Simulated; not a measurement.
# AlAsH6O3: what the fields show

Input file:

```
basis:
  gaussian:
    orbitals: def2-SVPD
crystal:
  periodic: [false, false, false]
  atoms:
    - {symbol: Al, position_ang: [-0.293934, -0.593051, 0.717717]}
    - {symbol: As, position_ang: [0.521458, 1.003353, -1.225058]}
    - {symbol: O, position_ang: [-1.951514, -0.151769, 0.657642]}
    - {symbol: O, position_ang: [0.688723, 0.072601, 1.957370]}
    - {symbol: O, position_ang: [0.191692, -2.067275, -0.014728]}
    - {symbol: H, position_ang: [-2.351034, 0.378415, 1.348830]}
    - {symbol: H, position_ang: [1.444823, -0.403545, 2.303805]}
    - {symbol: H, position_ang: [-0.450926, -2.682656, -0.370770]}
    - {symbol: H, position_ang: [1.967491, 0.991574, -1.664451]}
    - {symbol: H, position_ang: [0.386423, 2.502216, -1.086066]}
    - {symbol: H, position_ang: [-0.087902, 0.893137, -2.603690]}
output: {forces: true, orbitals: {seedname: orbitals}}
hamiltonian:
  xc: {name: PBE0}
```

Launched as:

```sh
dft run input.yaml --threads 2 --pin off --max-ram 5220MiB --events-out events.jsonl --progress --plain --runs-dir runs
```

Geometry: PBE0-D4/def2-SVP.

These are results of an electronic-structure code, isolated molecule in a Gaussian basis; Kohn-Sham density functional theory, functional PBE0, not measurements.

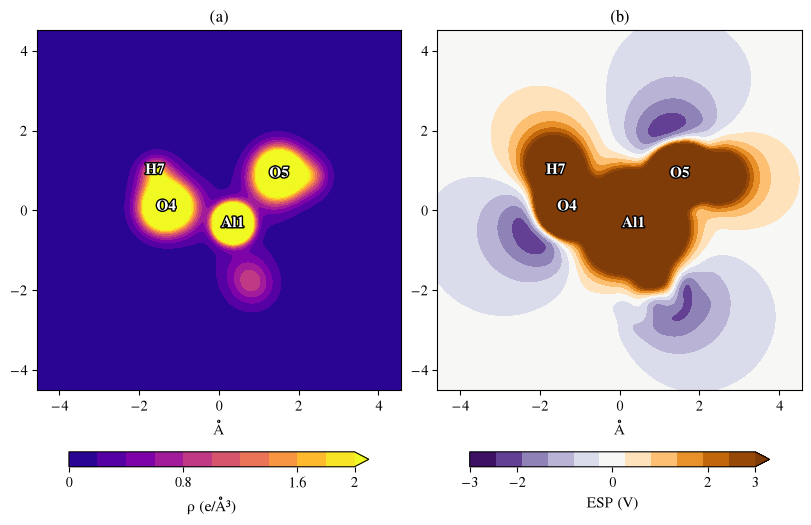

Figure 1. (a) total electron density; (b) electrostatic potential on the plane of atoms Al1, O4 and H7.

Interpret the plot.

The plane passes through Al, O and H nuclei.
Al–O (1.72 Å): the density is about 0.83 e/Å³ at the midpoint.
O–H (0.96 Å): ρ at the midpoint is about 3.7 e/Å³.
In this plane, outside the dense part of the molecule, the potential is most negative (−2.3 V) near O4 and O5.

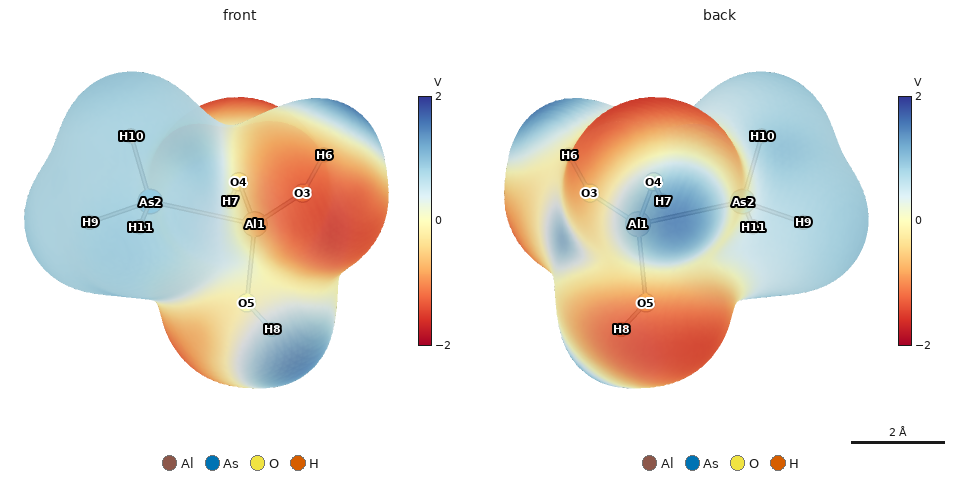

Figure 2. The electrostatic potential painted on the density surface at 0.001 e/bohr³, seen from the front and from behind; the colour scale runs from red (negative) to blue (positive).

Where is the surface potential most negative and most positive?

The most negative region (about −1.5 V, or −35 kcal/mol for a unit charge) lies over O3, O4 and O5, the most positive (about +1.4 V, or +32 kcal/mol for a unit charge) over H6, H7 and H8.

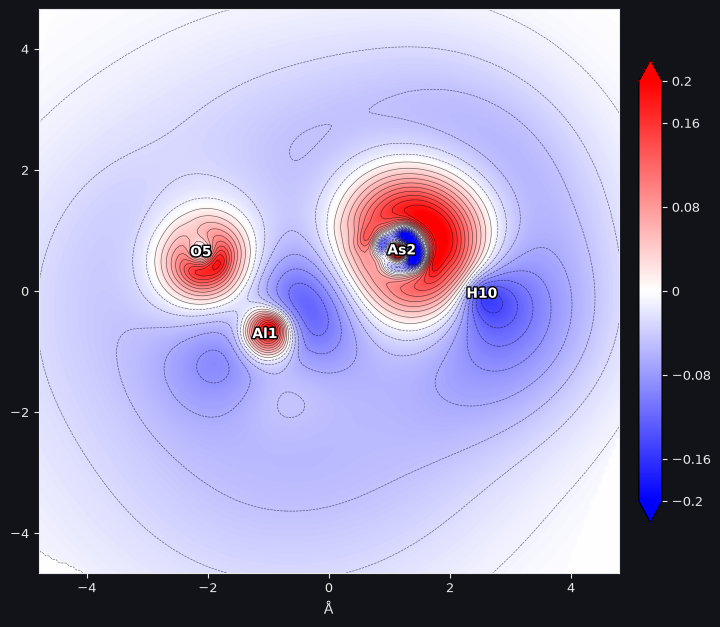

Figure 3. The LUMO on the plane of atoms As2, Al1 and O5 (values in Å⁻³ᐟ²; the overall sign is arbitrary).

Where does this orbital lie, and at what energy?

It lies mainly on Al1 (about 25 %), As2 (about 20 %), H10 (about 10 %), H9 (about 10 %) and H11 (about 10 %). Its energy is −0.42 eV.

Time and hardware: the run behind this (11 atoms in its input) took 7.5 s (wall time) on 2 threads of Arm Neoverse V1. The host was shared, and the program was a development build.
